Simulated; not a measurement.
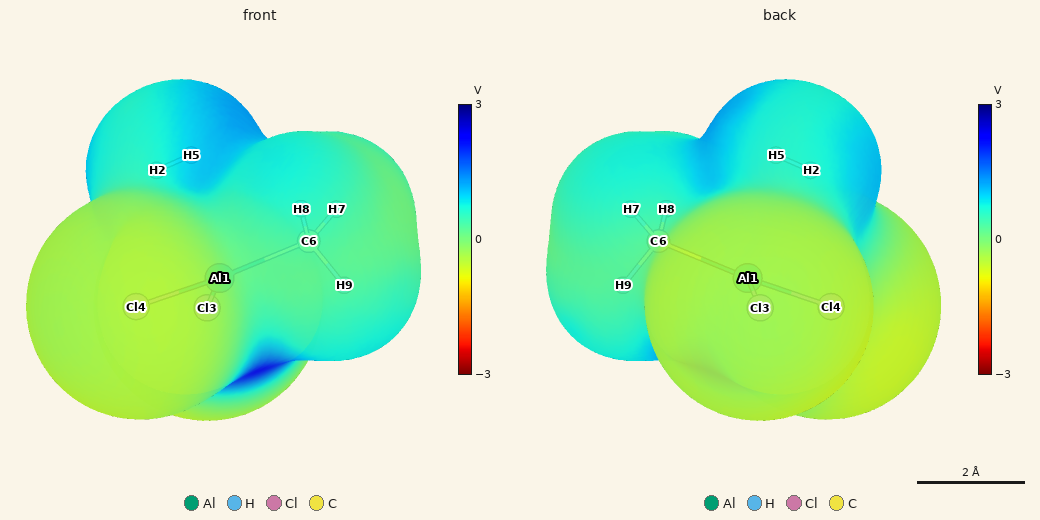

*CH3AlCl2···H2. The electrostatic potential painted on the density surface at 0.001 e/bohr³, seen from the front and from behind; the colour scale runs from red (negative) to blue (positive).*

The product side of a reaction path; geometry: PBE0-D4/def2-TZVP.

Level of theory: RKS PBE0-D4/def2-TZVPP.

The calculation's input:

```
crystal:
  periodic: [false, false, false]
  atoms:
    - {symbol: Al, position_ang: [-0.682871, -0.214712, -0.493679]}
    - {symbol: H, position_ang: [0.529994, 1.642780, -1.380089]}
    - {symbol: Cl, position_ang: [-0.340524, -1.229493, -2.296147]}
    - {symbol: Cl, position_ang: [-2.389978, 1.000952, -0.431447]}
    - {symbol: H, position_ang: [0.938685, 1.500466, -0.763544]}
    - {symbol: C, position_ang: [0.337843, -0.606671, 1.096710]}
    - {symbol: H, position_ang: [1.369655, -0.873682, 0.855937]}
    - {symbol: H, position_ang: [0.342573, 0.238398, 1.789319]}
    - {symbol: H, position_ang: [-0.105375, -1.457935, 1.623040]}
basis:
  gaussian: {orbitals: def2-TZVPP}
hamiltonian: {xc: pbe0, dispersion: d4}
output: {orbitals: {seedname: orbitals}}
```

Launched as:

```sh
dft run in.yaml --threads 4 --pin off --events-out ev --progress --plain --max-ram 9574MiB
```

Q: Where is the surface potential most negative and most positive?

A: The most negative region (about −0.6 V) lies over Cl3 and Cl4, the most positive (about +2.0 V) over Al1.

Run time: a run of the PBE0-D4/def2-TZVPP calculation behind this (9 atoms in its input) took 2.7 s (wall time) on 4 threads of Arm Neoverse V1. The host was shared with other jobs. The program was a development build.
